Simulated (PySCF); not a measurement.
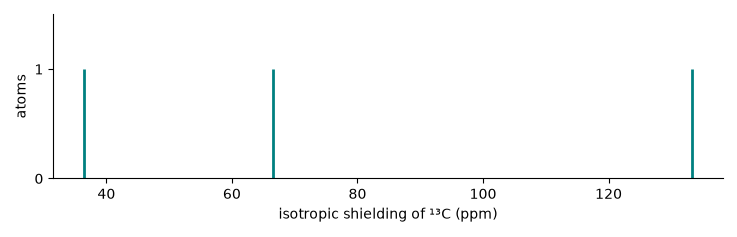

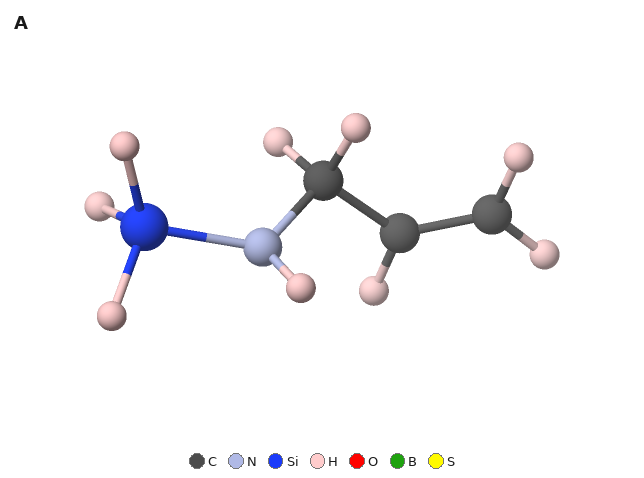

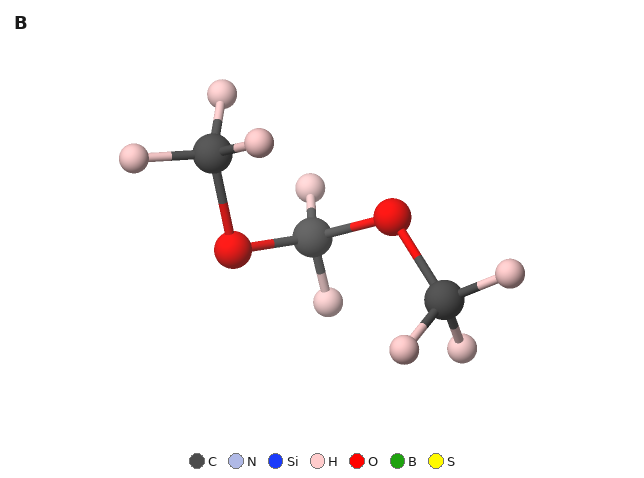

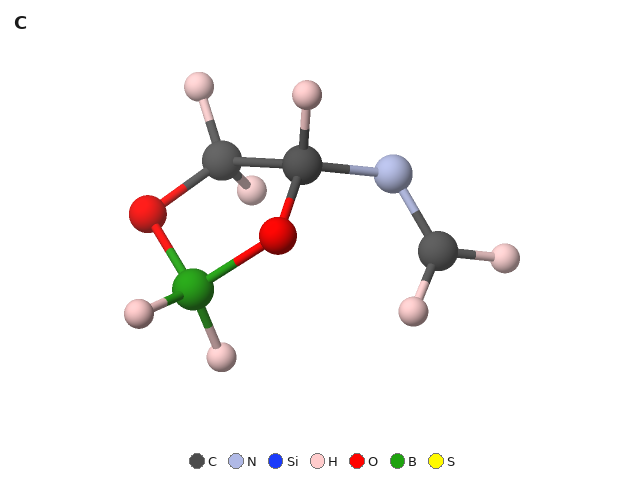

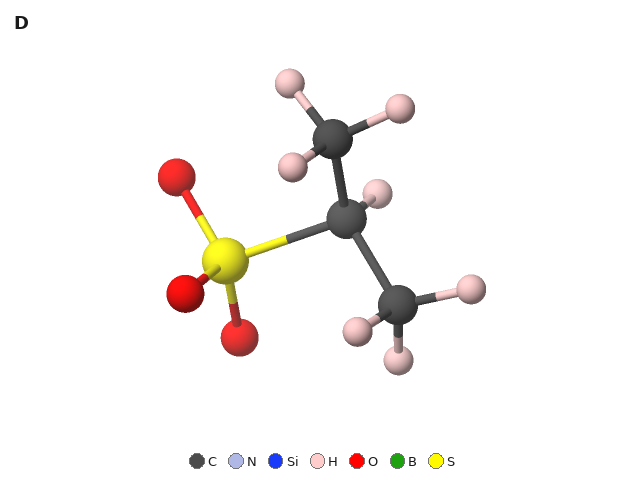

The sticks are computed shieldings of one of the molecules, for one fixed geometry (GFN2-xTB) with near-equal lines merged to their mean. Low shielding means a high chemical shift. Method: GIAO PBE0/pcSseg-1 NMR shielding, non-relativistic, gas phase (PySCF 2.14.0).

Which molecule gives this pattern?

A, `C=CCN[SiH3]`. Its 3 C atoms give lines at 36.4, 66.5, 133.3 ppm.

The geometry is semi-empirical. Around B, Si such bond lengths and angles can be off by a tenth of an ångström or more and by several degrees, and values that hang on the shape move with them.

Cost: 4 timed runs behind this (PBE0/pcSseg-1 NMR shielding; inputs of 13 to 14 atoms) took 9.4 to 19 s of wall time each, on one thread (processor not recorded).
